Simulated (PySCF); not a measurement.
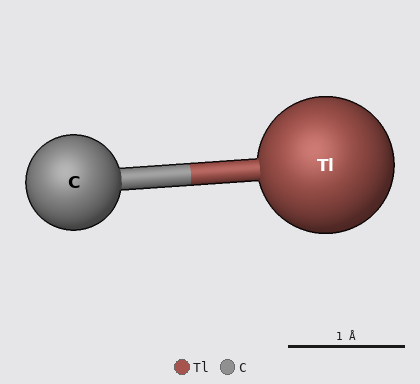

A diatomic species, drawn at its r2SCAN/def2-SVPD (UKS) bond length. The species has charge −1 and is a spin triplet. Singly occupied orbitals: π↑ σ↑. Program: PySCF 2.14.0; Tl def2-SVPD with ECP60, C def2-SVPD; scalar-relativistic core potentials.

Give the equilibrium distance, the harmonic wavenumber and the dissociation energy to ground-configuration atoms with HF/def2-SVPD (ROHF); r2SCAN/def2-SVPD (UKS).

The species is CTl⁻.

| level | r_e (Å) | ω_e (cm⁻¹) | D_e (eV) |
| --- | --- | --- | --- |
| HF/def2-SVPD (ROHF) | 2.181 | 504 | 0.35 |
| r2SCAN/def2-SVPD (UKS) | 2.207 | 413 | 2.65 |

The determinant isn't a pure spin state (⟨S²⟩ up to 2.38).
